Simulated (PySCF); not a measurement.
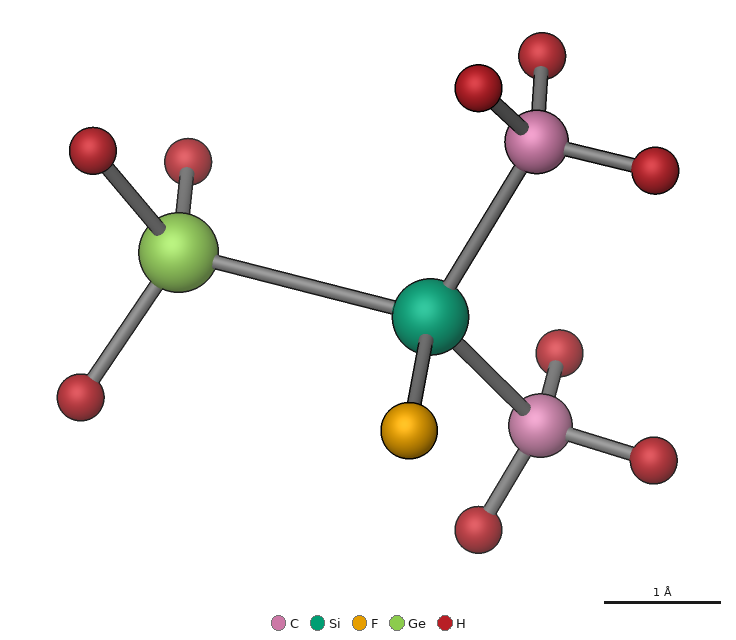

A ball-and-stick model of a molecule. Every bond is drawn as one stick, whatever its order.

> Which formula does it have?

C₂H₉FGeSi, 14 atoms: 2 carbon, 9 hydrogen, 1 fluorine, 1 germanium and 1 silicon.

> Give a SMILES string for it.

C[Si](C)(F)[GeH3]

> Count the bonded pairs by element.

6 C–H, 3 Ge–H, 2 C–Si, 1 F–Si, 1 Ge–Si.

The parts below concern this one geometry. Atoms keep their numbers from picture to picture. The computed structure is the end point of a PBE0-D3(BJ)/def2-SVP optimisation. No frequency run is at hand to confirm it as a minimum.

### Dipole moment

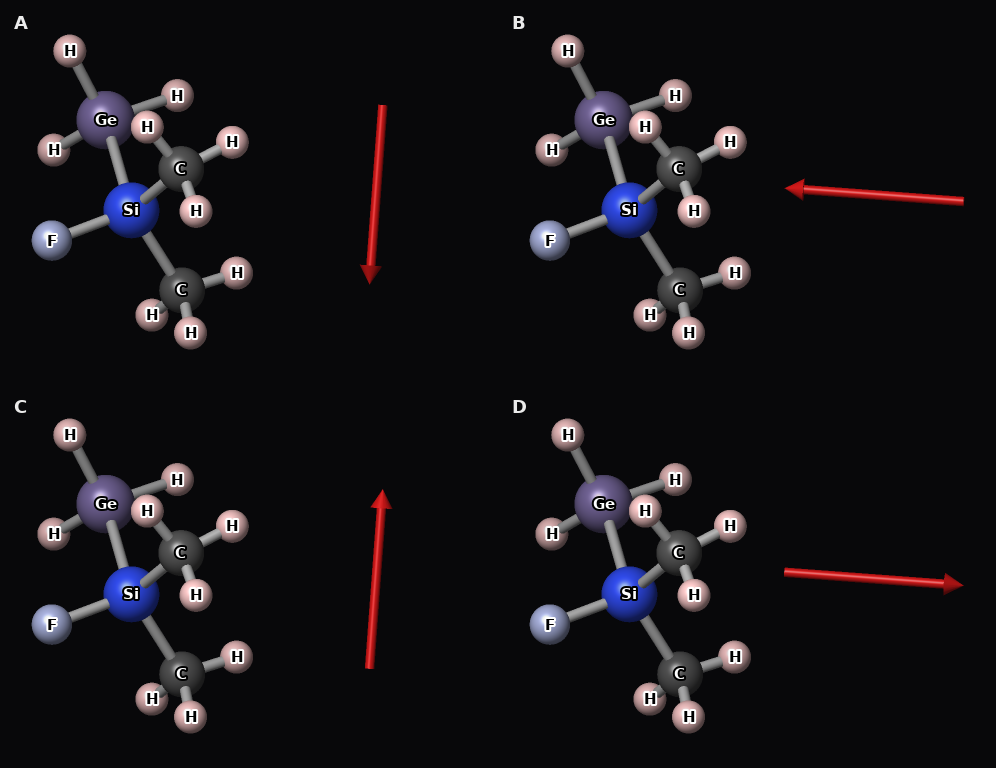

The same molecule four times, each with an arrow. No frequency run is at hand to confirm it as a minimum. Level of theory: PBE0/def2-TZVPD, gas phase (PySCF 2.14.0).

> Which arrow points along the dipole moment, from the negative to the positive end?

D. The dipole moment is 1.97 D.

### Polarisability

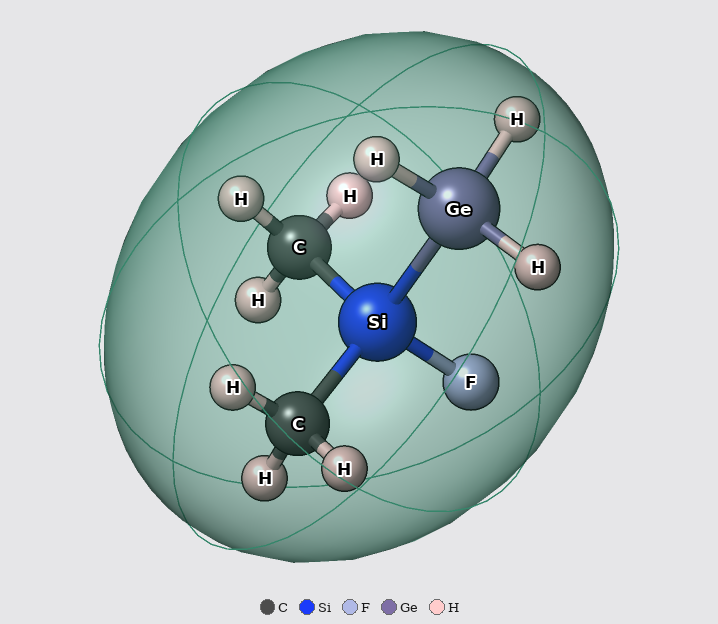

The ellipsoid shows the static dipole polarisability: its half-axes are proportional to the principal values. No frequency run is at hand to confirm it as a minimum. Method: PBE0/def2-TZVPD (PySCF 2.14.0).

> How large and how anisotropic is the polarisability?

Principal values 74.8, 86.0, 99.1 bohr³; mean 86.6 bohr³ (12.84 Å³); anisotropy 21.1 bohr³, so the longest axis is 1.32 times the shortest.

### Core levels

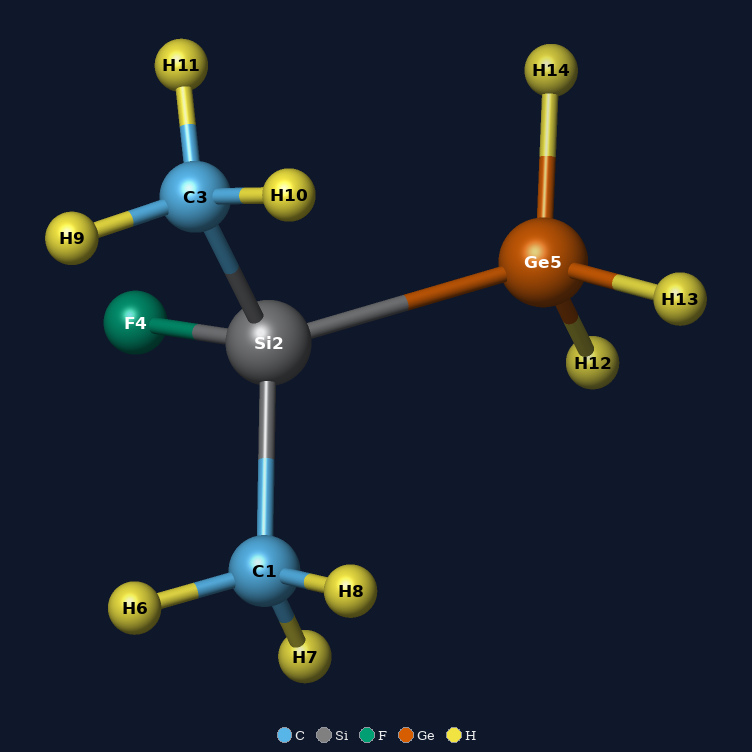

No frequency run is at hand to confirm it as a minimum. Properties computed with delta-SCF UKS SCAN, pcX-2 on the ionised atom, pcseg-1 elsewhere, non-relativistic (PySCF 2.14.0).

Give the core-electron binding energies (to vacuum; p and d levels without spin–orbit splitting) of C1 1s, Si2 1s, Si2 2p, F4 1s.

```
atom  level  binding energy (eV)
  C1     1s                290.2
 Si2     1s               1842.8
 Si2     2p                107.5
  F4     1s                691.0
```

### Excitation

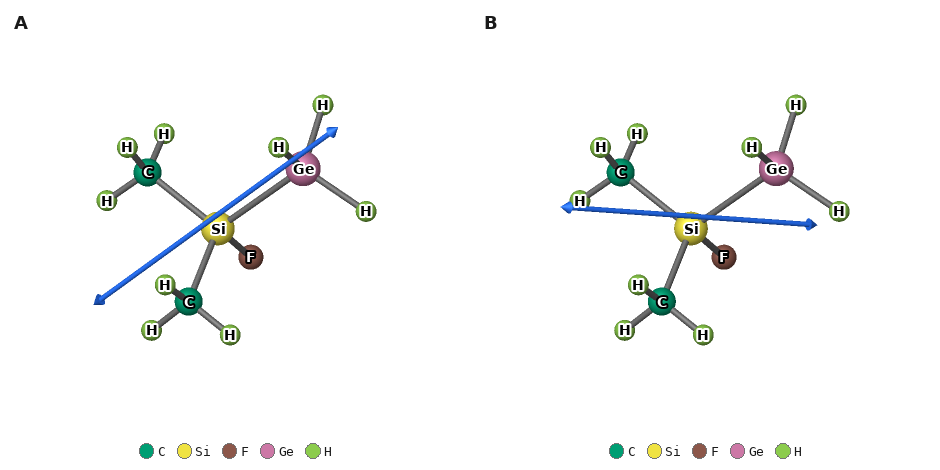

The double arrows show the directions of two transition dipoles from the ground state (lengths mean nothing). No frequency run is at hand to confirm it as a minimum. Method: TDDFT PBE0/def2-TZVPD, vertical, gas phase, core orbitals frozen in the response (PySCF 2.14.0).

> One belongs to singlet state 1 and one to singlet state 4. Which is which?

A: state 4, 7.62 eV (163 nm), oscillator strength 0.076, mainly HOMO → LUMO+3 (weight 0.95).
B: state 1, 6.71 eV (185 nm), oscillator strength 0.022, mainly HOMO → LUMO+1 (weight 0.96).

Time and hardware: 3 timed runs behind this (inputs of 14 atoms) took 28 s to 1.9 min of wall time each, on one thread of Intel Xeon Platinum 8488C. Of these: TDDFT PBE0/def2-TZVPD, 59 s; PBE0-D3(BJ)/def2-SVP geometry optimisation, 1.9 min. The times give a sense of scale, and aren't a controlled comparison. The hosts were shared, so the times are rough.
